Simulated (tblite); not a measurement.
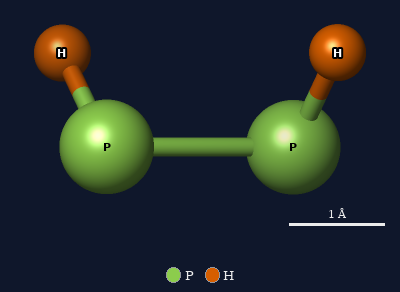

The input geometry (ball-and-stick view, seen on its broad side). Bond lengths as drawn: H–P 1.40 Å and P–P 2.12 Å.

# Saddle-point search of P2H2

The run: saddle-point search of P2H2. Method and program: GFN2-xTB saddle search (eigenvector following) and harmonic vibrations, gas phase (tblite 0.8.0).

**Input**
```
{"job": {"xc": "GFN2-xTB", "basis": "xTB", "kind": "saddle"}, "charge": 0, "multiplicity": 1}
P     -0.941572    -0.306055     0.621897
P      0.909376    -0.646210    -0.347679
H     -1.478856     0.440377    -0.433837
H      1.511052     0.511889     0.159618
```

The first line tells a small driver script what to run in tblite; the rest is the geometry in Å.

Launch command:
```bash
OMP_NUM_THREADS=1 python <driver script> task.json out
```

**The program's output**
```
step      E/eV     max force
  0    -162.53656   0.0533
  1    -162.53773   0.0047
  2    -162.53773   0.0000
lowest wavenumbers (cm-1): -2048.3 526.6 629.2 662.8 2177.9 2193.4
```

**Trajectory as extended XYZ (Å, eV, eV/Å), 3 frames, from step=0 to step=2**
```
4
Properties=species:S:1:pos:R:3:forces:R:3 step=0 energy=-162.53656
P    -0.9416   -0.3061    0.6219   -0.0100  -0.0210  -0.0100
P     0.9094   -0.6462   -0.3477    0.0110  -0.0150   0.0200
H    -1.4789    0.4404   -0.4338   -0.0490   0.0210  -0.0020
H     1.5111    0.5119    0.1596    0.0480   0.0150  -0.0080
4
Properties=species:S:1:pos:R:3:forces:R:3 step=1 energy=-162.53773
P    -0.9451   -0.3073    0.6150   -0.0020  -0.0030  -0.0030
P     0.9135   -0.6443   -0.3411    0.0020  -0.0010   0.0040
H    -1.5001    0.4412   -0.4325    0.0020   0.0020   0.0030
H     1.5318    0.5105    0.1586   -0.0020   0.0010  -0.0030
4
Properties=species:S:1:pos:R:3:forces:R:3 step=2 energy=-162.53773
P    -0.9451   -0.3072    0.6150    0.0000   0.0000   0.0000
P     0.9135   -0.6442   -0.3412    0.0000   0.0000   0.0000
H    -1.5002    0.4410   -0.4325    0.0000   0.0000   0.0000
H     1.5318    0.5104    0.1587    0.0000   0.0000   0.0000
```

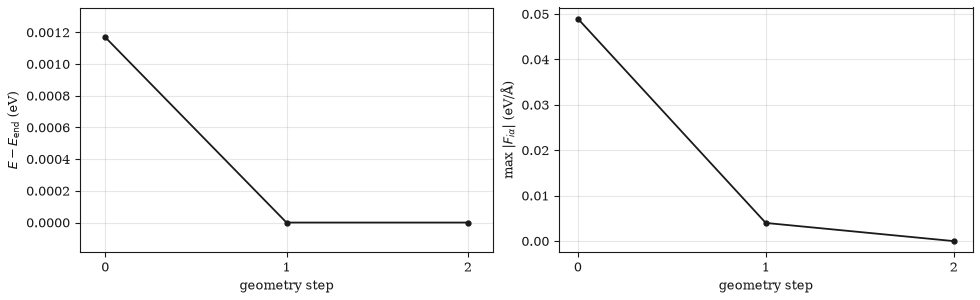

Progress of the saddle-point search, step by step (steps are counted from 0).

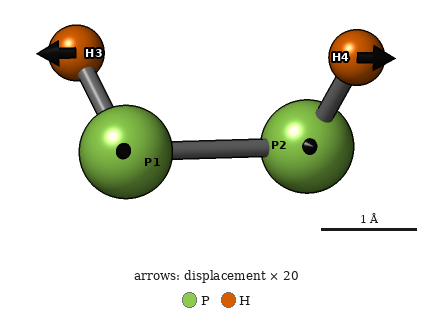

The starting structure with the displacements as black arrows, magnified 20 times (ball-and-stick view, seen on its broad side). The two geometries are laid on each other by the best rigid fit. The atom that moves furthest after the best rigid fit is H3 (0.021 Å). By element the largest moves are H 0.021 Å, P 0.008 Å. Over 2 geometry steps the energy falls by 0.001 eV. The largest force component goes from 0.049 to under 0.0001 eV/Å. (Atoms are counted from 1 in the order of the input.)

**Results in brief**

```tsv
quantity	value
outcome	converged
total energy	−162.5377 eV
point group	C2
hardware	1 CPU thread, shared host
peak memory	0.19 GiB
```

Cost: the tblite run behind this (4 atoms in its input) took 0.22 s of wall time on one thread of AMD EPYC 7B13. The machine was shared, so the time is rough.
